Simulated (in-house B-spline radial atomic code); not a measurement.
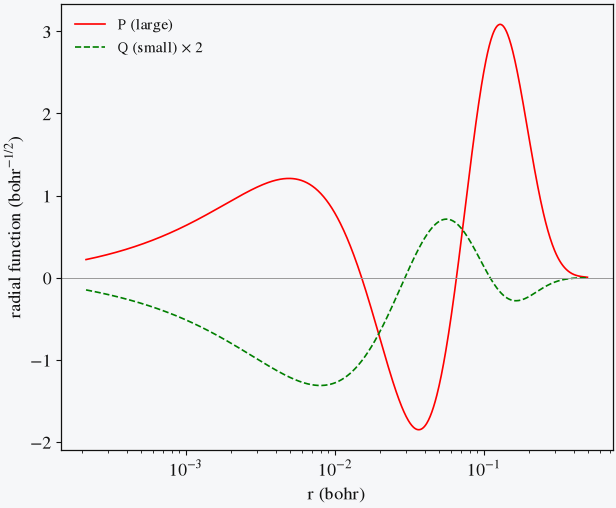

Pu⁷⁶⁺ (Z = 94, 18 electrons) in the configuration [Ar]. Computed with an in-house B-spline radial code: Dirac-Coulomb PBE, spherical fractional occupations, Fermi nucleus, basis-set limit.

```
Z = 94
electrons = 18.0
configuration = [Ne] 3s2 3p6
hamiltonian = dirac
method = pbe,pbe
spin_polarised = False
nucleus = fermi
rms_radius = 5.8948
mass_number = 244
atomic_mass = 244.064204401
speed_of_light = 137.035999084
```

The plot shows the large and small radial components of one occupied spinor.

**Which spinor (n, l, j) is it?**

It is 3s1/2. The spinor has κ = −1: the large component has l = 0 and 2 radial nodes (r = 0.0151 and 0.0652 bohr), the small one has l = 1. The small component carries 1.2 % of the norm; ⟨r⟩ = 0.135 bohr and the eigenvalue is −11.59 keV. The nodes of P give n − l − 1 and its extent picks the shell; Q has as many nodes as P for κ < 0 and one more for κ > 0.

Time and hardware: the run behind this took 0.64 s on one thread (processor not recorded).
